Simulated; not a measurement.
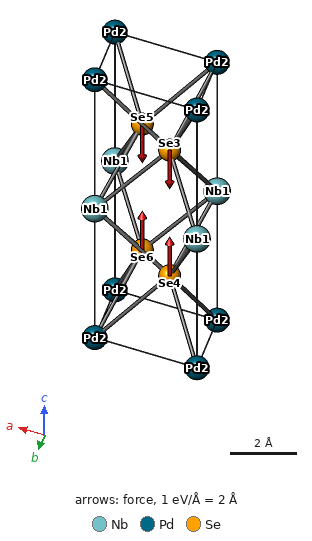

Starting geometry of a crystal of NbPdSe4 (a generated structure, set up in P6/mmm) (coarse preliminary run) with the computed forces as red arrows. The picture is a ball-and-stick view of the cell of the calculation, seen from a free direction.

Computed with an electronic-structure code, DFT PBE, scalar-relativistic, plane waves, PAW. Settings: plane-wave cutoff 420 eV; k-point mesh 6 × 6 × 2; occupations gaussian; smearing width 0.1 eV; no spin polarisation; cell and atoms relaxed; force threshold 0.04 eV/Å; at most 70 steps.

Question: Is this structure relaxed? If not, where do the atoms go?

Answer: It isn't relaxed: the largest force vector, on Se atoms, is 0.65 eV/Å. The atoms end up moving mostly along the starting forces (cosine between the two patterns 1.00). After 11 accepted moves (15 points after the start) the energy has fallen by 1022 meV per atom. Largest force component: 0.65 eV/Å at the start, 0.0021 eV/Å at the end. The pressure goes from 15.70 to 0.27 GPa. The line search rejected the trial steps at points 8, 10 of the run, counted from 0. The SCF was repeated twice at an unchanged geometry on a basis and grid sized afresh for the cell, which shifted the energy by 14.1 meV per atom at most. The largest moves relative to the cell, 0.080 Å, are those of Se3, Se4, Se5 and Se6. Se4 goes along +c. Pd and Nb stay in place. The volume changes by −4.3 %, with a = b 4.019 → 4.812 Å (+19.7 %), c 8.492 → 5.672 Å (−33.2 %). Among the contacts that change: Se3–Se4 4.141 → 2.606 Å, Nb1–Pd2 4.246 → 2.836 Å, Se3–Se4 (another image) 4.351 → 3.066 Å, Se3–Se5 2.321 → 2.778 Å. The space group stays P6/mmm (No. 191).

Limits of the set-up: the k-point mesh may be coarse for a cell with partly filled bands.

The PBE cell relaxation behind this (6 atoms in its input) took 74 s (wall time) on one thread of AMD EPYC 7R43 (Zen 3), with a peak memory of 0.51 GiB. Command: `dft run input.yaml --threads 1 --pin off --max-ram 2560MiB --backend cpu --events-out ev --progress --plain --runs-dir out`. The host was shared, and the program was a development build.
